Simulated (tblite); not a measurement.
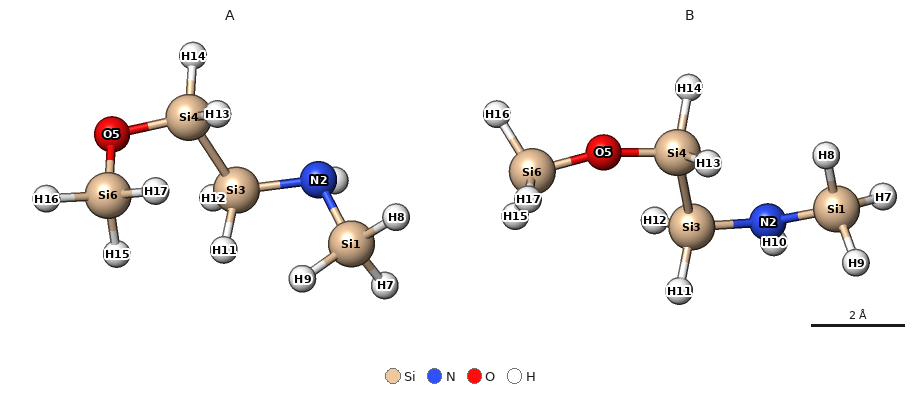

Two geometries of Si$_{4}$NH$_{11}$O, drawn at one scale. One is the start of a relaxation, the other its converged end. Style: ball-and-stick. Shown at a tilt.

All numbers below come from GFN2-xTB geometry optimisation, gas phase in tblite 0.8.0. 

Which geometry has the lower energy?

Structure B is the relaxed one. The atom that moves furthest after the best rigid fit is H7 (2.13 Å). By element the largest moves are H 2.13 Å, Si 1.15 Å, O 1.10 Å, N 0.99 Å. Some distances before and after: Si4–Si6 2.747 → 3.212 Å, Si1–Si3 2.846 → 3.161 Å, O5–Si6 1.720 → 1.613 Å, Si3–Si4 2.204 → 2.292 Å. Bond angles that change, for instance: Si4–O5–Si6 106.5° → 164.5°, Si1–N2–Si3 105.3° → 131.2°, Si4–Si3–H11 106.8° → 114.5°. After 285 geometry steps the energy has fallen by 1.537 eV.

The GFN2-xTB geometry optimisation behind this (17 atoms in its input) took 4.3 s (wall time) on one thread of Arm Neoverse N1, with a peak memory of 0.18 GiB. The host was shared with other jobs, which can slow a run.
